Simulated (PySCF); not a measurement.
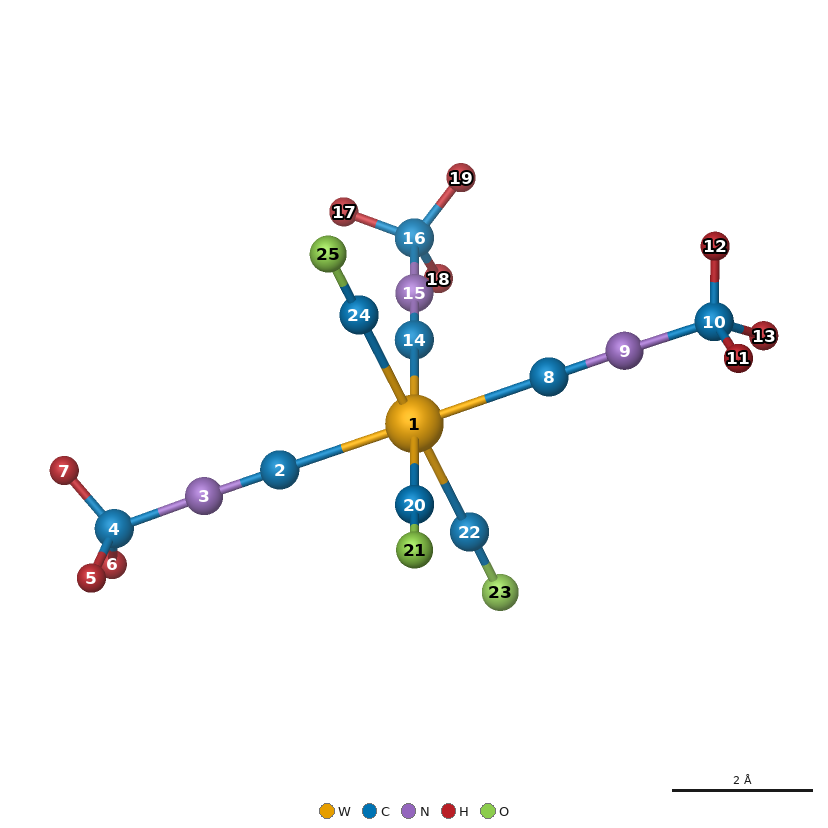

The atoms are numbered. The species is neutral and a spin singlet. The computed structure is the end point of a PBE0-D3(BJ)/def2-SVP optimisation. No frequency run is at hand to confirm it as a minimum.

Estimate the angles W1–C2–N3, W1–C14–N15, W1–C20–O21, C2–W1–C8, C2–W1–C22, C2–N3–C4, C8–W1–C14, C8–W1–C24, C14–W1–C22, C14–N15–C16, N15–C16–H17, C22–W1–C24.

```tsv
angle	degrees
W1–C2–N3	179.6
W1–C14–N15	179.9
W1–C20–O21	179.9
C2–W1–C8	179.6
C2–W1–C22	90.0
C2–N3–C4	178.6
C8–W1–C14	89.7
C8–W1–C24	90.0
C14–W1–C22	89.8
C14–N15–C16	179.6
N15–C16–H17	110.6
C22–W1–C24	179.5
```

Time and hardware: the PBE0-D3(BJ)/def2-SVP geometry optimisation behind this took 4.7 min (wall time) on 2 threads of Intel Xeon 6975P-C. Shared host.
